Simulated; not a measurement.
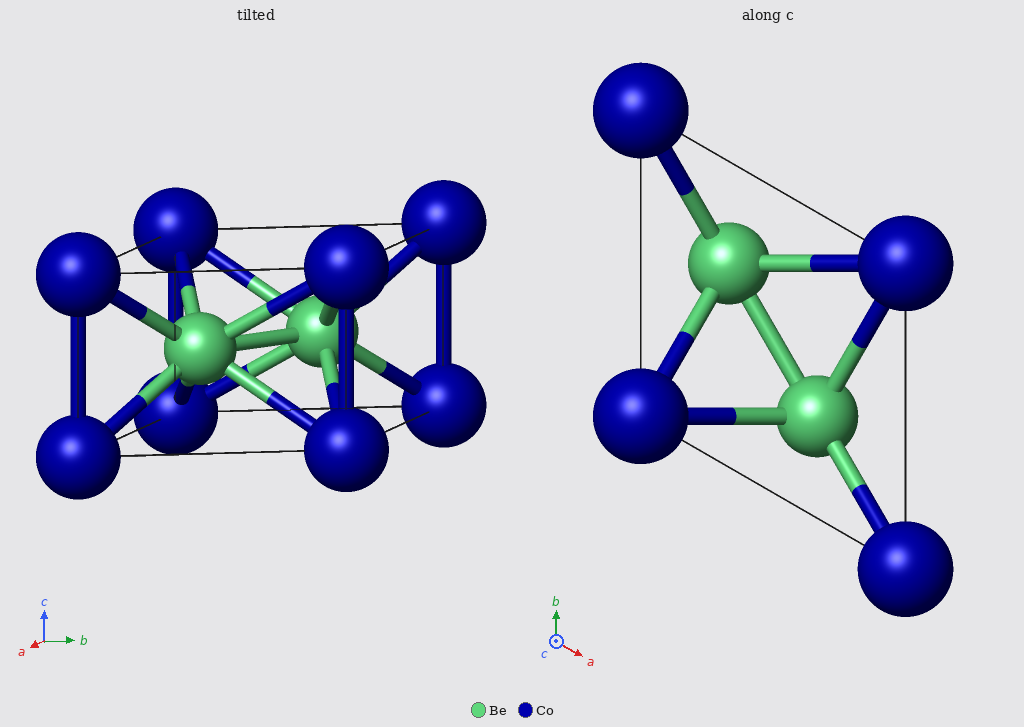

A ball-and-stick rendering, viewed slightly off an axis and along the c axis. Atoms at the boundary of the conventional unit cell (the box) are drawn once for each face, edge or corner they touch. Cell: a = 3.50 Å, b = 3.50 Å, c = 2.39 Å, α = 90.00°, β = 90.00°, γ = 120.00°.

Source of the structure: a structure type filled with these elements by a generator (whether the compound takes this form wasn't checked). Earlier steps of the study may have refined or changed the cell and positions. An electronic-structure calculation with the program was run on it.

Describe the crystal.

The formula is Be2Co. The structure has P6/mmm (No. 191) symmetry and a primitive hexagonal lattice. The arrangement is known as AlB₂ type. Counting shared atoms by their share gives 2 Be, 1 Co, or 3 atoms. Each Be atom has six Co and three Be (about 2.3 Å to Co, 2.0 Å to Be) around it. Around each Co lie twelve Be and two Co (about 2.3 Å to Be, 2.4 Å to Co). The bonds build a three-dimensional framework.

Setup: unnamed code, DFT r2SCAN, scalar-relativistic, plane waves, PAW; an energy cutoff of 500 eV, k-grid 18×18×20, Gaussian smearing of 0.1 eV, no spin polarisation (a spin-restricted run, not always the ground state).

Metal or not?

A metal: bands cross the Fermi level.

What does a Bader analysis give?

Be +1.46 e; Co -2.93 e.

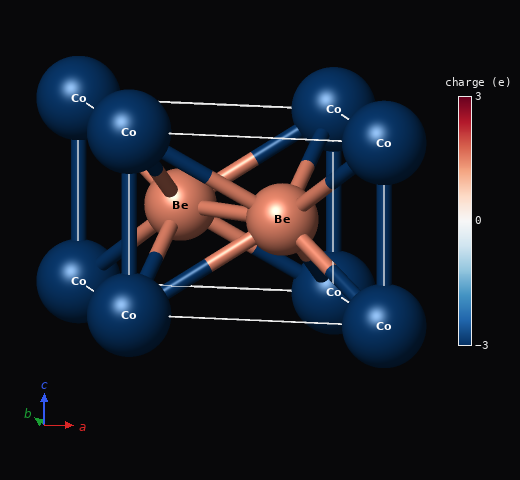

The atoms coloured by those charges. The run's cell of 3 atoms is drawn.

Can this geometry be taken as optimised?

No. All forces vanish to within 0.01 eV/Å. The pressure is -3.4 GPa, so the cell would contract. The stress isn't hydrostatic: its largest component is 4.8 GPa.

Time and hardware: the r2SCAN single point behind this (3 atoms in its input) needed 76 s of wall time on one thread of Arm Neoverse V2, with a peak memory of 0.54 GiB. The command was `dft run input.yaml --threads 1 --pin off --max-ram 2560MiB --backend cpu --events-out ev --progress --plain --runs-dir out`. The host was shared, so the time is rough. The program was a development build.
